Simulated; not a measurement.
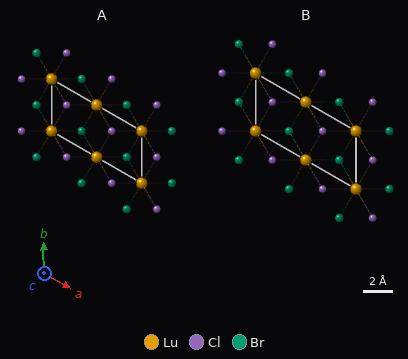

Two geometries of a slab of composition LuBrCl (coarse preliminary run), drawn at one scale. One is the start of a relaxation, the other its converged end. The picture is a ball-and-stick view of the 2 × 1 repeat of the cell, outlined in the plane, without the vacuum, seen along the c axis.

Computed with an electronic-structure code, DFT PBE+D3(BJ), scalar-relativistic, plane waves, PAW. (plane-wave cutoff 420 eV; k-point mesh 6 × 6 × 1; occupations gaussian; smearing width 0.1 eV; collinear spin; cell and atoms relaxed; force threshold 0.05 eV/Å; at most 80 steps)

Which geometry has the lower energy?

Answer. Structure A is the relaxed one. Over 6 accepted moves (8 points after the start) the energy falls by 0.414 eV per cell of the calculation. Largest force component: 0.86 eV/Å at the start, 0.00016 eV/Å at the end. The SCF was repeated twice at an unchanged geometry on a basis and grid sized afresh for the cell, which shifted the energy by 1.5 meV per cell of the calculation at most. The Br atom moves most relative to the cell and the layer's centre: 0.16 Å along the normal (−c). Largest moves by element: Br 0.16 Å, Cl 0.10 Å, Lu 0.06 Å. In the plane the drawn cell goes a 8.078 → 7.258 Å (−10.2 %), b 4.039 → 3.629 Å (−10.2 %). Near-neighbour distances that change, for instance: Cl–Lu 2.853 → 2.686 Å, Br–Lu 2.853 → 2.806 Å. Bond angles that change, for instance: Br–Lu–Br 90.1° → 80.6°, Lu–Br–Lu 90.1° → 80.6°, Cl–Lu–Br 89.9° → 97.2°.

The PBE+D3(BJ) cell relaxation behind this (3 atoms in its input) needed 44 s of wall time on 4 threads of AMD EPYC 9R14 (Zen 4), with a peak memory of 0.87 GiB. The command was `dft run input.yaml --threads 4 --pin off --max-ram 10240MiB --backend cpu --events-out ev --progress --plain --runs-dir out`. The host was shared with other jobs. The program was a development build.
